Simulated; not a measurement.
# BeH2: a closer look at a trial structure, part 3 of 3

The task, for BeH2: see whether it has a gap, which orbitals make up the states near it and how charge is shared, locate the band edges and the effective masses and see how the gap depends on the functional.

DFT PBE, scalar-relativistic, plane waves, PAW. Earlier steps stand in the parts before.

**5. Level of theory: LDA**

Contents of input.yaml:

```yaml
crystal:
  lattice:
    - [-4.0277034301, 4.0277034301, 3.4017006195]
    - [4.0277034301, -4.0277034301, 3.4017006195]
    - [4.0277034301, 4.0277034301, -3.4017006195]
  atoms:
    - { symbol: Be, position: [0.9960169204, 0.7966004474, 0.4227724947] }
    - { symbol: Be, position: [0.3738279526, 0.5732444257, 0.5772275053] }
    - { symbol: Be, position: [0.8494832092, 0.3096884815, 0.7807388309] }
    - { symbol: Be, position: [0.5289496506, 0.0687443783, 0.2192611691] }
    - { symbol: Be, position: [0.4267555743, 0.0039830796, 0.8005835269] }
    - { symbol: Be, position: [0.2033995526, 0.6261720474, 0.1994164731] }
    - { symbol: Be, position: [0.6903115185, 0.4710503494, 0.5397947277] }
    - { symbol: Be, position: [0.9312556217, 0.1505167908, 0.4602052723] }
    - { symbol: H, position: [0.1942930201, 0.9589164272, 0.6548831552] }
    - { symbol: H, position: [0.0410835728, 0.6959667281, 0.2353765929] }
    - { symbol: H, position: [0.7681037779, 0.5792434136, 0.3917656942] }
    - { symbol: H, position: [0.9218807891, 0.9353151388, 0.3299962972] }
    - { symbol: H, position: [0.4605901351, 0.8057069799, 0.7646234071] }
    - { symbol: H, position: [0.3040332719, 0.5394098649, 0.3451168448] }
    - { symbol: H, position: [0.6053188415, 0.5918844918, 0.6700037028] }
    - { symbol: H, position: [0.1874777195, 0.3763380838, 0.6082343058] }
    - { symbol: H, position: [0.6236619162, 0.2318962221, 0.8111396357] }
    - { symbol: H, position: [0.0646848612, 0.3946811585, 0.9865656503] }
    - { symbol: H, position: [0.9061506968, 0.5194803377, 0.723993911] }
    - { symbol: H, position: [0.8178432142, 0.0938493032, 0.6133296409] }
    - { symbol: H, position: [0.4081155082, 0.0781192109, 0.0134343497] }
    - { symbol: H, position: [0.4207565864, 0.8125222805, 0.1888603643] }
    - { symbol: H, position: [0.4805196623, 0.2045135733, 0.3866703591] }
    - { symbol: H, position: [0.7954864267, 0.1821567858, 0.276006089] }
basis:
  ecutwfc: 420
kpoints:
  mp_grid: { grid: [6, 6, 6] }
  band_path:
    path:
      - [[0.0, 0.0, 0.0], [0.0, 0.0, 0.5], [-0.5, 0.5, 0.5], [0.0, 0.0, 0.0], [0.42832705, 0.42832705, -0.42832705]]
      - [[-0.42832705, 0.57167295, 0.42832705], [-0.5, 0.5, 0.5]]
      - [[0.0, 0.0, 0.5], [0.25, 0.25, 0.25], [0.0, 0.5, 0.0], [0.0, 0.0, 0.0]]
    npoints: 10
hamiltonian:
  xc: lda
scf:
  occupations: { method: gaussian, width: 0.02 }
  n_extra_bands: 60
output:
  forces: true
  stress: true
  eigenvalues: true
  populations: true
  dos: { projected: true, de: 0.02, nscf_kmesh: { grid: [9, 9, 9] } }
  bader: false
```

On the command line:

```console
$ dft run input.yaml --threads 1 --pin off --max-ram 2560MiB --backend cpu --events-out ev --progress --plain --runs-dir out
```

The log of the run:

```text
Warning: RAYON_NUM_THREADS=1 ignored (pool sized by the plan → 1); use --threads N
scf.n_extra_bands = 60 over 16 filled bands (N_el = 32.0): the run solves 76 bands
Engine: dft, aarch64-unknown-linux-gnu
Pseudopotentials: kind: paw
Pseudopotential: Be, paw, valence charge 2, recommended cutoff 420 eV (normal), Be.paw
Pseudopotential: H, paw, valence charge 1, recommended cutoff 420 eV (normal), H.paw
Functional definition: SPW92
  exchange = slater_x
  correlation = pw_c
Crystal: 24 atoms, lattice volume = 220.735 Å³
Basis set: ecut = 420 eV, 4311 PW (Γ)
Bands: 76, of which v1, the nominal top of the filled ones, is band 16 counted from 1 (15 counted from 0)
Symmetry: 4 space group operations
Space group: I-4 (ITA 82), of the structure as read, at distance tolerance 6.0e-5 Å
k-points: 36 of 216 (time reversal used)
Non-local potential: Be, projectors of the file, l = 0: 2, l = 1: 2, l = 2: 1
Non-local potential: H, projectors of the file, l = 0: 2, l = 1: 1
PAW form: soft (Blöchl's): semilocal exchange-correlation on the pseudo side does not see the compensation charge
PAW frozen core: Be, regenerated for the run's functional, and the local potential with it (the file was generated under x = pbe(κ = 0.804, μ = 0.2195149727645171), c = pbe(β = 0.06672455060314922))
PAW one-centre angular grid: Be, 110 points (default); XC on 64 Gauss nodes
PAW one-centre angular grid: H, 110 points (default); XC on 64 Gauss nodes
Initial density: superposition of atomic densities (neutral atoms: chi_scale 0, normalization atom), corrected by the library's trained network
Initial wavefunctions: pseudopotential atomic-orbital guess
Functional: x = slater, c = lda
SCF iter   1: F=—  HF=-956.242579 eV  |F-HF|=—  |Δ(HF+E_count)|=         —  Δρ=1.14e-2  dr2=2.32e-1  ethr=1.77e-3  ⟨swp⟩=6.1  Hψ=13920  notcnv=0  defer=694
preconditioner: auto → Resta (q_TF=auto, 1.977 Å⁻¹)  ε∞=1.7  [insulator: Δε(μ)=5.504 eV  Ē_g=16.670 eV  σ=0.020 eV  W_gap=1.00  n_scr=34 (ndim 8)  ℏωp=14.1 eV  f_vac=0.094  D(μ)=0.00/eV (n_scr^D=0)  ε∞_Penn≈1.7  vacuum switching on, ρ_ref=2.0e-2 e/Å³]
SCF iter   2: F=—  HF=-956.187756 eV  |F-HF|=—  |Δ(HF+E_count)|=   5.48e-2  Δρ=4.87e-3  dr2=4.75e-2  ethr=7.27e-4  ⟨swp⟩=2.0  Hψ=3387  notcnv=0  defer=1768
SCF iter   3: F=—  HF=-956.176653 eV  |F-HF|=—  |Δ(HF+E_count)|=   1.11e-2  Δρ=4.04e-4  dr2=3.80e-4  ethr=1.48e-4  ⟨swp⟩=3.0  Hψ=1662  notcnv=0  defer=1905
SCF iter   4: F=—  HF=-956.176758 eV  |F-HF|=—  |Δ(HF+E_count)|=   1.05e-4  Δρ=1.10e-4  dr2=4.22e-5  ethr=1.19e-6  ⟨swp⟩=2.7  Hψ=1410  notcnv=0  defer=1905
SCF iter   5: F=—  HF=-956.176745 eV  |F-HF|=—  |Δ(HF+E_count)|=   1.30e-5  Δρ=1.00e-5  dr2=2.66e-7  ethr=1.32e-7  ⟨swp⟩=2.1  Hψ=1400  notcnv=0  defer=1905
SCF iter   6: F=-956.176745 eV  HF=-956.176745 eV  |F-HF|=5.31e-9  |Δ(HF+E_count)|=   1.23e-7  Δρ=2.09e-6  dr2=5.11e-9  ethr=3.13e-10  ⟨swp⟩=12.4  Hψ=17593  notcnv=0
SCF 1 converged in 6 iterations: F = -956.176745 eV  dr2 = 5.11e-9
NSCF: frozen V_eff on 83 k-points
NSCF: frozen V_eff on 105 k-points
SCF converged after 6 iterations
Free energy (F): -956.176745 eV
Harris-Foulkes:  -956.176745 eV  (|F-HF|=5.31e-9)
Internal energy: -956.176745 eV  (E = F + TS)
E sigma→0 (E₀):  -956.176745 eV
Fermi energy:    0.106353 eV
--- Per-component energies (eV) ---
  E_band       = -152.680793
  E_kinetic    = 374.260839
  E_local      = -509.630331  (includes V_loc(G=0)·N_el)
  E_nonlocal   = 63.253954
  E_hartree    = 142.161564
  E_xc         = -291.109929
  E_vxc        = -341.953257  (∫ρ·V_xc dr)
  E_paw        = -449.124348  (= ΣΔE_a)
  E_vpaw       = -22.914474  (= ΣTr[D̂ρ^β])
  E_aug_tail   = -0.020653  (compensation charges beyond the density's cutoff)
  E_ewald      = -286.210138
  E_core_change = 0.242297  (= ΣΔE_core)
  E_smearing   = -0.000000  (= −TS)
  E_closure    = -0.000000  (closes the sum)
  Σ components = -956.176745   (vs F -956.176745, Δ=0.00e0)
--- Forces (eV/Å), atoms counted from 1 ---
  atom   1  Be     0.01310801     0.08254533     0.00322926
  atom   2  Be    -0.01310801    -0.08254533     0.00322926
  atom   3  Be    -0.01830404    -0.06157788     0.01573550
  atom   4  Be     0.01830404     0.06157788     0.01573550
  atom   5  Be    -0.08254533     0.01310801    -0.00322926
  atom   6  Be     0.08254533    -0.01310801    -0.00322926
  atom   7  Be    -0.06157788     0.01830404    -0.01573550
  atom   8  Be     0.06157788    -0.01830404    -0.01573550
  atom   9  H      0.04917129     0.01239700     0.01591926
  atom  10  H      0.01239700    -0.04917129    -0.01591926
  atom  11  H     -0.02619002    -0.02143071    -0.01497169
  atom  12  H     -0.02739635    -0.00575759    -0.00550849
  atom  13  H     -0.01239700     0.04917129    -0.01591926
  atom  14  H     -0.04917129    -0.01239700     0.01591926
  atom  15  H      0.02739635     0.00575759    -0.00550849
  atom  16  H      0.02619002     0.02143071    -0.01497169
  atom  17  H      0.02143071    -0.02619002     0.01497169
  atom  18  H     -0.00575759     0.02739635     0.00550849
  atom  19  H      0.00788587     0.01523242     0.02897179
  atom  20  H     -0.01523242     0.00788587    -0.02897179
  atom  21  H      0.00575759    -0.02739635     0.00550849
  atom  22  H     -0.02143071     0.02619002     0.01497169
  atom  23  H      0.01523242    -0.00788587    -0.02897179
  atom  24  H     -0.00788587    -0.01523242     0.02897179
  max |Σ_I F_I| component: 2.95e-17 eV/Å
--- Stress (GPa, compression-positive) ---
       -1.878766      -0.000000      -0.000000
        0.000000      -1.878766      -0.000000
       -0.000000      -0.000000      -1.965627
  P = ⅓ Tr σ = -1.9077 GPa (-19.077 kbar)
--- Band table (eV; the first three rows and the last of 36) ---
  k-point 0: bands = ["-8.8041", "-6.0551", "-6.0155", "-6.0155", "-5.8772", "-5.6533", "-5.6533", "-4.4461", "-4.2018", "-4.2018", "-4.1792", "-3.9707", "-3.5909", "-2.7332", "-2.7146", "-2.7146", "2.9033", "4.0058", "4.1098", "4.1098", "4.2027", "4.5546", "5.8136", "5.8724", "5.9850", "6.1027", "6.1027", "6.5361", "6.5361", "7.2426", "7.2426", "7.4860", "7.6078", "7.7024", "7.7024", "8.2505", "8.7744", "9.3160", "9.5697", "9.6201", "10.3308", "10.3308", "11.0155", "11.9171", "11.9171", "12.1094", "12.7090", "12.9652", "12.9652", "13.0610", "13.2021", "13.2021", "13.2791", "14.0404", "14.5765", "14.5765", "14.6419", "15.0989", "15.3662", "15.7420", "15.7420", "16.3431", "17.1396", "17.1396", "17.4274", "17.5231", "18.1945", "18.1945", "18.3502", "18.4908", "18.9322", "19.4903", "19.8315", "19.8315", "19.9844", "20.6413"]
  k-point 1: bands = ["-8.7254", "-6.5467", "-6.3353", "-5.8808", "-5.8318", "-5.5175", "-5.2966", "-4.4778", "-4.2387", "-4.0766", "-3.9711", "-3.8011", "-3.7167", "-2.8417", "-2.8194", "-2.6907", "3.0243", "3.7774", "4.0213", "4.1725", "4.2153", "4.8503", "5.4829", "5.6802", "5.8869", "6.1362", "6.2857", "6.3953", "6.6048", "6.7817", "7.1842", "7.4286", "7.6080", "7.7729", "8.1995", "8.2534", "8.8267", "9.3724", "9.5769", "9.8423", "10.2574", "10.5314", "11.2728", "11.3936", "11.6868", "11.8929", "12.3980", "12.5942", "12.9068", "13.1660", "13.2055", "13.5540", "13.8454", "14.0128", "14.2017", "14.3203", "14.9154", "15.5178", "15.6169", "16.1073", "16.2467", "16.7167", "16.9673", "17.0311", "17.2836", "17.5784", "18.0329", "18.3525", "18.5925", "18.8504", "19.0035", "19.2620", "19.6241", "20.1466", "20.4400", "20.6581"]
  k-point 2: bands = ["-8.5147", "-7.1539", "-6.5661", "-5.9311", "-5.7227", "-5.4918", "-4.7631", "-4.4073", "-4.2638", "-4.0847", "-3.7662", "-3.6582", "-3.4659", "-3.1506", "-2.9344", "-2.7635", "3.2868", "3.4975", "3.9453", "4.1451", "4.5628", "4.8331", "5.1784", "5.3991", "5.6839", "6.0402", "6.0936", "6.1836", "6.6093", "6.8351", "7.0886", "7.5143", "7.6694", "8.0059", "8.0923", "8.2870", "8.9908", "9.7198", "9.9667", "10.0578", "10.2871", "10.4371", "11.1063", "11.1401", "11.3980", "11.7269", "12.0119", "12.4007", "12.5771", "12.9711", "13.3787", "13.4872", "14.1458", "14.3398", "14.6454", "14.7610", "15.3058", "15.4812", "15.7843", "16.2960", "16.6287", "16.7220", "17.1002", "17.2279", "17.5756", "17.9021", "18.1378", "18.6727", "18.8457", "18.9811", "19.3848", "19.5964", "19.7959", "20.0137", "20.2432", "20.4355"]
  k-point 35: bands = ["-7.7633", "-7.2847", "-7.2847", "-7.0065", "-5.7432", "-5.2258", "-4.4733", "-4.4733", "-4.2358", "-3.5423", "-3.4021", "-3.4021", "-3.2737", "-3.0870", "-2.9045", "-2.9045", "3.4807", "3.5676", "3.9988", "4.3058", "4.3058", "4.6562", "4.9233", "4.9233", "5.1616", "5.5745", "5.8776", "6.2793", "6.2793", "6.8718", "7.0011", "7.0011", "7.0490", "8.2676", "8.6182", "8.6874", "8.6874", "8.8456", "9.3618", "9.3618", "9.5982", "10.0209", "11.9522", "11.9522", "11.9665", "12.8854", "13.1885", "13.4140", "13.6348", "13.6348", "13.8829", "14.2054", "14.2054", "15.0619", "15.2708", "15.2708", "15.6101", "16.2162", "16.3788", "16.4900", "16.4900", "16.7502", "17.5297", "17.5297", "17.6277", "17.7105", "17.9533", "18.1113", "18.5703", "18.5703", "18.9497", "19.0012", "19.0012", "19.3286", "19.4705", "20.3713"]
--- Löwdin populations: 24 sites ---
  site symbol       q [e]
     0     Be      0.5374
     1     Be      0.5374
     2     Be      0.5600
     3     Be      0.5600
     4     Be      0.5374
     5     Be      0.5374
     6     Be      0.5600
     7     Be      0.5600
     8      H      1.6125
     9      H      1.6125
    10      H      1.6236
    11      H      1.6075
    12      H      1.6125
    13      H      1.6125
    14      H      1.6075
    15      H      1.6236
    16      H      1.6236
    17      H      1.6075
    18      H      1.5817
    19      H      1.5817
    20      H      1.6075
    21      H      1.6236
    22      H      1.5817
    23      H      1.5817
  spilling = 0.059655 (of n_electrons = 32.000000)
```

It took 5.4 min on 1 thread of Arm Neoverse V2, shared host; peak memory 1.1 GiB.

Site by site:

| atom | Löwdin electrons |
| --- | --- |
| Be1 | 0.54 |
| Be2 | 0.54 |
| Be3 | 0.56 |
| Be4 | 0.56 |
| Be5 | 0.54 |
| Be6 | 0.54 |
| Be7 | 0.56 |
| Be8 | 0.56 |
| H9 | 1.61 |
| H10 | 1.61 |
| H11 | 1.62 |
| H12 | 1.61 |
| H13 | 1.61 |
| H14 | 1.61 |
| H15 | 1.61 |
| H16 | 1.62 |
| H17 | 1.62 |
| H18 | 1.61 |
| H19 | 1.58 |
| H20 | 1.58 |
| H21 | 1.61 |
| H22 | 1.62 |
| H23 | 1.58 |
| H24 | 1.58 |

The Löwdin counts miss 1.91 of the 32 electrons, which the atomic orbitals do not span, so they are no charges.

bands.tsv at the labelled points (eV, zero at the valence-band top; the bands nearest the gap):

| point | band 13 | band 14 | band 15 | band 16 | band 17 | band 18 | band 19 | band 20 |
| --- | --- | --- | --- | --- | --- | --- | --- | --- |
| Γ | -0.90 | -0.04 | -0.03 | -0.03 | 5.59 | 6.70 | 6.80 | 6.80 |
| X | -0.86 | -0.42 | -0.23 | -0.22 | 6.06 | 6.32 | 6.35 | 7.11 |
| M | -0.58 | -0.40 | -0.22 | -0.22 | 6.17 | 6.26 | 6.69 | 6.99 |
| Γ | -0.90 | -0.04 | -0.03 | -0.03 | 5.59 | 6.70 | 6.80 | 6.80 |
| Z | -0.60 | -0.38 | -0.20 | -0.20 | 5.98 | 6.46 | 6.80 | 6.92 |
| Z0 | -0.60 | -0.38 | -0.20 | -0.20 | 5.98 | 6.46 | 6.80 | 6.92 |
| M | -0.58 | -0.40 | -0.22 | -0.22 | 6.17 | 6.26 | 6.69 | 6.99 |
| X | -0.86 | -0.42 | -0.23 | -0.22 | 6.06 | 6.32 | 6.35 | 7.11 |
| P | -0.67 | -0.56 | -0.30 | -0.25 | 6.19 | 6.23 | 6.27 | 6.32 |
| N | -0.62 | -0.46 | -0.37 | -0.26 | 6.05 | 6.23 | 6.47 | 6.58 |
| Γ | -0.90 | -0.04 | -0.03 | -0.03 | 5.59 | 6.70 | 6.80 | 6.80 |

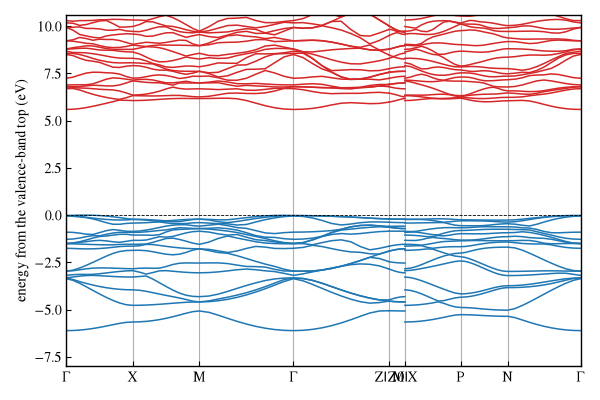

Bands along the path; filled bands blue, empty bands red.

Counts of states by energy window (eV from the valence-band top), total and by projection:

| from | to | total | Be 2s | H 1s |
| --- | --- | --- | --- | --- |
| -7 | -6 | 0.08 | 0.03 | 0.04 |
| -6 | -5 | 1.94 | 0.80 | 1.10 |
| -5 | -4 | 3.59 | 1.25 | 2.27 |
| -4 | -3 | 3.48 | 1.00 | 2.40 |
| -3 | -2 | 4.43 | 0.85 | 3.41 |
| -2 | -1 | 7.43 | 0.34 | 6.57 |
| -1 | 0 | 10.98 | 0.13 | 9.87 |
| 0 | 1 | 0.06 | 0.00 | 0.05 |
| 1 | 2 | 0.00 | 0.00 | 0.00 |
| 2 | 3 | 0.00 | 0.00 | 0.00 |
| 3 | 4 | 0.00 | 0.00 | 0.00 |
| 4 | 5 | 0.00 | 0.00 | 0.00 |
| 5 | 6 | 0.83 | 0.05 | 0.05 |
| 6 | 7 | 8.12 | 0.79 | 0.53 |
| 7 | 8 | 8.00 | 1.01 | 0.51 |
| 8 | 9 | 5.82 | 1.13 | 0.35 |
| 9 | 10 | 6.65 | 1.30 | 0.35 |

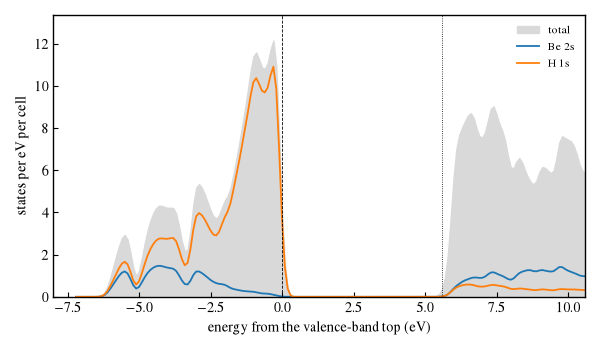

Total and projected density of states, smoothed over about 0.40 eV. The dotted line marks the lowest empty level found on the path.

**6. The levels side by side**

| level | gap (eV) | pressure (GPa) | CPU time | against the first |
| --- | --- | --- | --- | --- |
| PBE | 5.98 | 0.0 | 5.7 min | × 1 |
| LDA | 5.59 | -1.9 | 5.4 min | × 0.95 |

All at the geometry relaxed with the first.

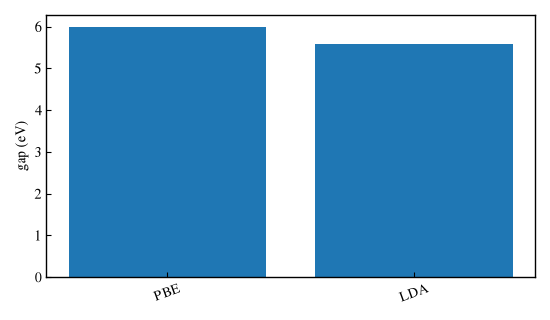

The gap at each level.

**7. Outcome**

What follows sums up all 3 parts.

| quantity | value |
| --- | --- |
| gap | 5.98 eV, indirect on the path |
| gap over the zone | 5.98 eV, indirect |
| valence top, conduction bottom (fractional k) | (0.010, -0.010, 0.135), (0.000, 0.000, 0.000) |
| hole masses | 1.81 to 2.73 m0 along the directions sampled |
| electron masses | 1.02 to 2.39 m0 along the directions sampled |
| gap (LDA) | 5.59 eV, indirect on the path |

What this shows: The gap is 5.98 eV, with the valence top between Γ and X and the conduction bottom at Γ on the path. Of the projected weight, the top eV of the valence band is H 1s (99 %). Electron masses come out at 1.02 to 2.39 and hole masses at 1.81 to 2.73 m0. These cover the sampled directions only. The gap runs from 5.59 eV with LDA to 5.98 eV with PBE. At this fixed cell LDA gives -1.9 GPa, so it would relax to a smaller volume.
